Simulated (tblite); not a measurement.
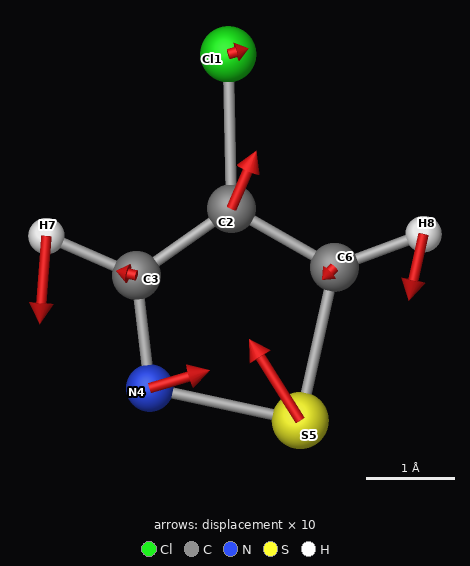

A relaxation of C3H2ClNS. The starting structure is drawn; red arrows show the displacements, magnified 10 times. The two geometries are superimposed by the best rigid fit.

A ball-and-stick model, seen at a tilt.

All numbers below come from GFN2-xTB geometry optimisation, gas phase in tblite 0.8.0. 

### What did the optimiser do to the structure, and how much energy did it gain?

The energy falls by 50.9 kJ/mol in 17 geometry steps. The atom that moves furthest after the best rigid fit is S5 (0.11 Å). Largest moves by element: S 0.11 Å, H 0.10 Å, C 0.07 Å, N 0.07 Å, Cl 0.02 Å. Among the contacts that change: N4–S5 1.769 → 1.628 Å, S5–C6 1.803 → 1.709 Å, C2–C3 1.335 → 1.414 Å, Cl1–C2 1.774 → 1.714 Å. Bond angles that change, for instance: C3–C2–C6 115.1° → 110.4°, Cl1–C2–C6 120.9° → 125.0°, C2–C3–H7 121.2° → 125.3°.

Cost: the GFN2-xTB geometry optimisation behind this (8 atoms in its input) took 0.08 s (wall time) on one thread of Arm Neoverse V1, with a peak memory of 0.18 GiB. The host was shared, so the time is rough.
